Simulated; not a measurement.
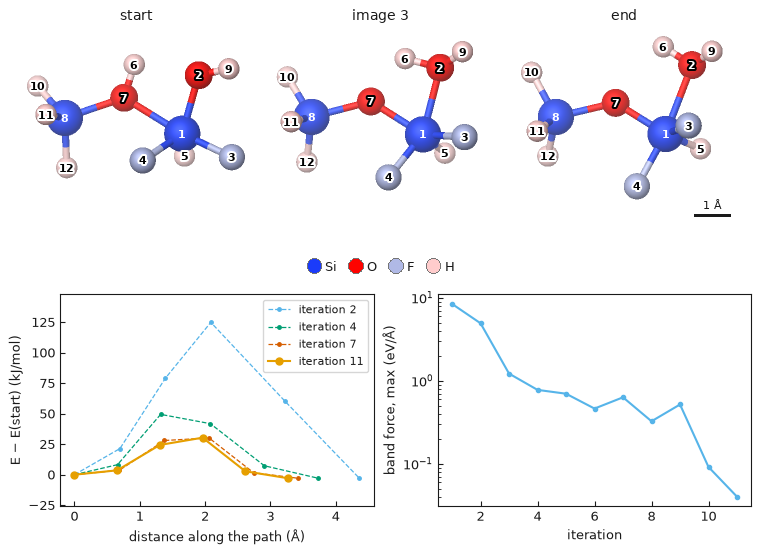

A search for the minimum-energy path of Si2H6O2F2 by the nudged elastic band. Images are numbered from 0 (start) to 5 (end). The plot follows the band through its iterations. A ball-and-stick model, seen at a tilt.

Method: RKS CAM-B3LYP/6-31G. Run with 4 movable images; no climbing image; force threshold 0.05 eV/Å; iteration limit 60; starting path through a guess of the saddle point.

Did the band converge, and can the barrier be trusted?

Answer. The run is converged, with reservations. The band converged in 11 iterations. The largest component of the band force went from 8.4 to 0.04 eV/Å. No image climbed, so unless symmetry puts the highest image on the saddle point, the true maximum along this path can be higher. The first iteration put the highest image at 241.8 kJ/mol. The energy climbs by 30.3 kJ/mol to image 3 and then falls by 33.3 kJ/mol, so the end point sits at −2.9 kJ/mol.

The CAM-B3LYP/6-31G path search behind this (12 atoms in its input) needed 3.9 min of wall time on 2 threads of Arm Neoverse N1, with a peak memory of 0.22 GiB. The host was shared with other jobs. The program was a development build.
